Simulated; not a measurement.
## Electronic structure of C18H18FeN3O6 (quartet) in real space

Input

```
crystal:
  periodic: [false, false, false]
  atoms:
    - {symbol: Fe, position_ang: [-0.188970, 0.092507, 0.303782]}
    - {symbol: O, position_ang: [-0.103998, 0.099838, 2.231730]}
    - {symbol: C, position_ang: [0.934764, -0.037776, 2.953820]}
    - {symbol: C, position_ang: [0.709119, -0.075671, 4.442416]}
    - {symbol: C, position_ang: [2.270004, -0.146793, 2.443732]}
    - {symbol: C, position_ang: [3.339379, -0.316429, 3.372876]}
    - {symbol: N, position_ang: [4.221292, -0.458051, 4.138370]}
    - {symbol: C, position_ang: [2.588184, -0.051523, 1.052178]}
    - {symbol: C, position_ang: [4.027315, -0.119462, 0.613546]}
    - {symbol: O, position_ang: [1.727089, 0.097353, 0.124365]}
    - {symbol: H, position_ang: [1.033850, -1.055434, 4.849483]}
    - {symbol: H, position_ang: [1.320579, 0.694897, 4.953421]}
    - {symbol: H, position_ang: [-0.362040, 0.079717, 4.659201]}
    - {symbol: H, position_ang: [4.502666, -1.050417, 0.983347]}
    - {symbol: H, position_ang: [4.082155, -0.076882, -0.488219]}
    - {symbol: H, position_ang: [4.603165, 0.721762, 1.050795]}
    - {symbol: O, position_ang: [-2.092624, 0.123470, 0.419435]}
    - {symbol: C, position_ang: [-2.888980, 1.005529, -0.052000]}
    - {symbol: C, position_ang: [-4.337795, 0.598109, -0.144949]}
    - {symbol: C, position_ang: [-2.497384, 2.318976, -0.452410]}
    - {symbol: C, position_ang: [-3.500131, 3.185232, -0.977278]}
    - {symbol: N, position_ang: [-4.323394, 3.901845, -1.417451]}
    - {symbol: C, position_ang: [-1.165713, 2.846034, -0.258775]}
    - {symbol: C, position_ang: [-0.897232, 4.288410, -0.609791]}
    - {symbol: O, position_ang: [-0.213014, 2.162932, 0.209172]}
    - {symbol: H, position_ang: [-4.973125, 1.266434, 0.471196]}
    - {symbol: H, position_ang: [-4.697970, 0.696521, -1.189300]}
    - {symbol: H, position_ang: [-4.452563, -0.446180, 0.194784]}
    - {symbol: H, position_ang: [-1.559979, 4.965119, -0.033131]}
    - {symbol: H, position_ang: [0.160385, 4.527066, -0.400714]}
    - {symbol: H, position_ang: [-1.120679, 4.473057, -1.680502]}
    - {symbol: O, position_ang: [-0.073466, -1.971767, 0.282705]}
    - {symbol: C, position_ang: [0.216943, -2.711507, -0.701351]}
    - {symbol: C, position_ang: [0.490972, -4.170314, -0.429385]}
    - {symbol: C, position_ang: [0.292004, -2.227565, -2.057064]}
    - {symbol: C, position_ang: [0.638557, -3.148488, -3.088946]}
    - {symbol: N, position_ang: [0.930181, -3.910059, -3.937573]}
    - {symbol: C, position_ang: [-0.017695, -0.883022, -2.432657]}
    - {symbol: C, position_ang: [-0.006216, -0.493370, -3.889174]}
    - {symbol: O, position_ang: [-0.321912, 0.044391, -1.610302]}
    - {symbol: H, position_ang: [-0.222551, -4.812744, -0.984623]}
    - {symbol: H, position_ang: [1.503082, -4.451505, -0.785632]}
    - {symbol: H, position_ang: [0.404838, -4.364798, 0.654181]}
    - {symbol: H, position_ang: [-0.658511, -1.162835, -4.484708]}
    - {symbol: H, position_ang: [-0.338249, 0.554454, -3.995673]}
    - {symbol: H, position_ang: [1.017689, -0.601072, -4.302936]}
basis:
  gaussian: {orbitals: def2-TZVP, fitting: {mean_field: def2-universal-jkfit}, initial_orbitals: start.molden}
magnetization: {spin_polarized: true, initial_magnetization: 3}
hamiltonian: {xc: pbe0, dispersion: d4}
scf: {omitted_lower_state_checks: [starts]}
output: {orbitals: {seedname: orbitals}}
```

Launched as:

```sh
dft run in.yaml --threads 2 --pin off --events-out ev --progress --plain --max-ram 22528MiB --backend cuda --devices 0, --max-vram 18GiB
```

Geometry: PBE-D4/def2-SVP; ⟨S²⟩ = 3.81, above the pure value of 3.75.

Level of theory: UKS PBE0-D4/def2-TZVP.

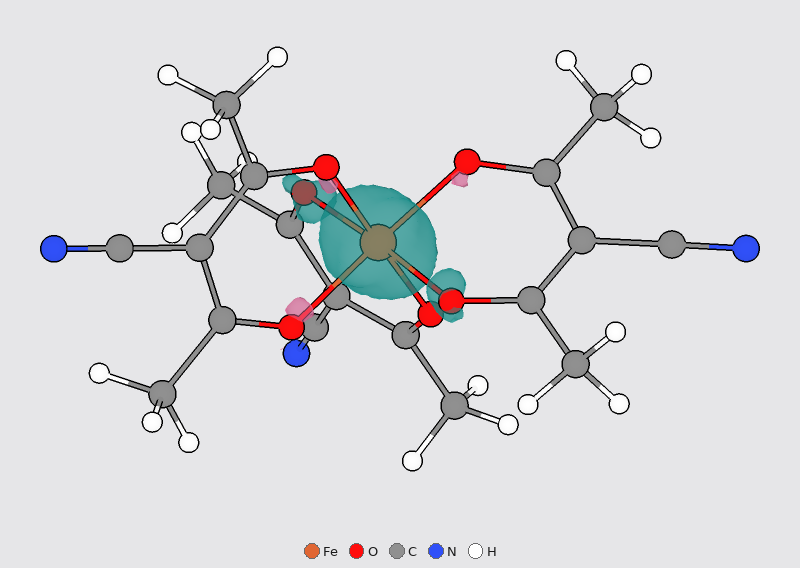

Figure 1. Isosurfaces of the spin density at +0.1 (teal) and −0.1 e/Å³ (pink), seen from one side.

Which atoms carry the spin?

Answer. The unpaired spin (3 electrons) lies mostly on Fe1 (about 2.8), O32 (about 0.1) and O25 (about 0.1), in electrons by Hirshfeld's partition.

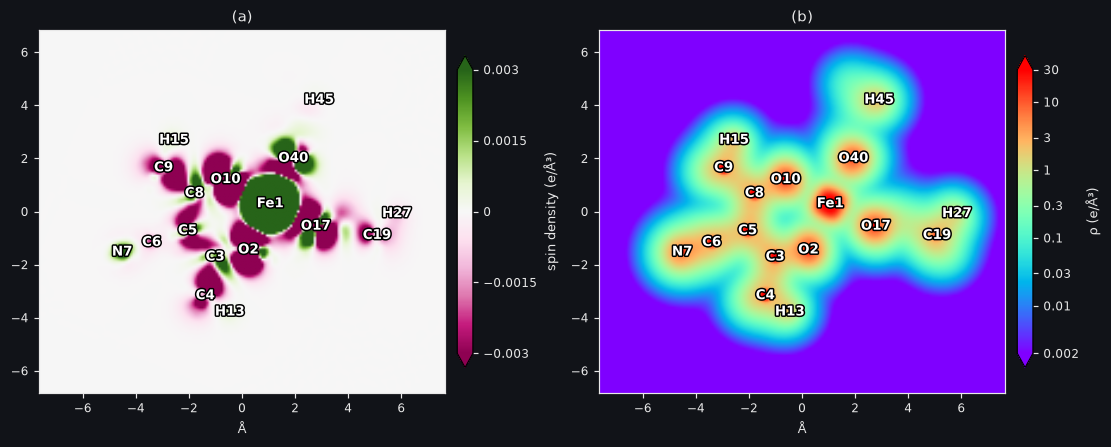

Figure 2. (a) spin density (α minus β); (b) electron density on the plane of atoms C8, C9 and H15.

Interpret the plot.

Answer.
- The section cuts through Fe, O, C, N and H sites.
- C–N (1.18 Å): the density is about 3.5 e/Å³ at the midpoint.
- C–O (1.27 Å): the density is about 2.9 e/Å³ at the midpoint.
- C–C (1.43 Å): ρ is about 2 e/Å³ halfway.
- Fe–O (1.91 Å): the density is about 0.68 e/Å³ at the midpoint.
- C–H (1.10 Å): ρ is about 2 e/Å³ halfway.

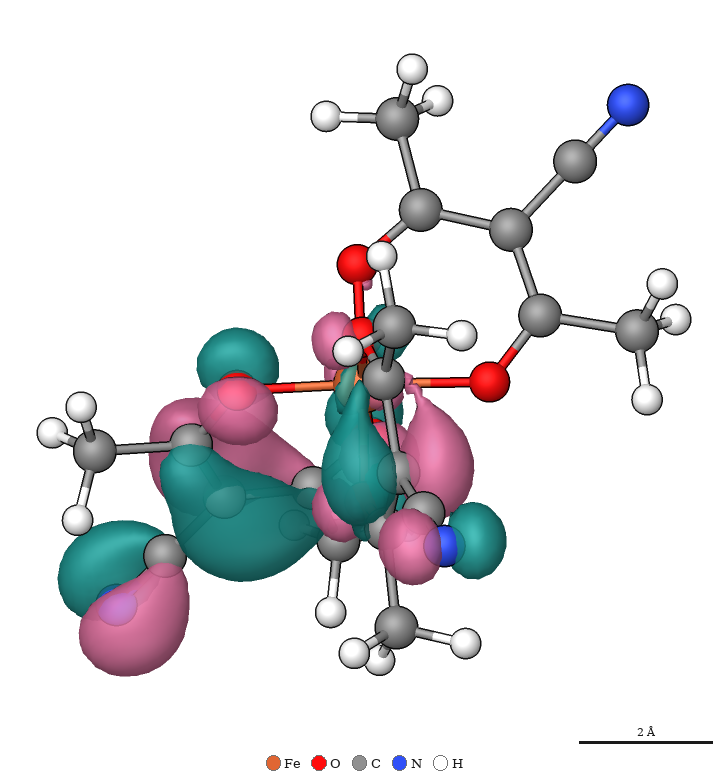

Figure 3. One frontier orbital at ±0.1 Å⁻³ᐟ² (teal and pink are the two phases), seen at an oblique angle.

Which orbital is it: HOMO (α) or LUMO (α)?

Answer. The HOMO (α), at −7.25 eV. It lies mainly on C20 (about 20 %), N22 (about 15 %), C35 (about 10 %), O25 (about 10 %), O17 (about 10 %) and C18 (about 5 %).

The PBE0-D4/def2-TZVP single point behind this (46 atoms in its input) needed 17 s (wall time) on one NVIDIA H100 GPU, with 2 threads of AMD EPYC 7R13. The host and GPU were shared, and the program was a development build.
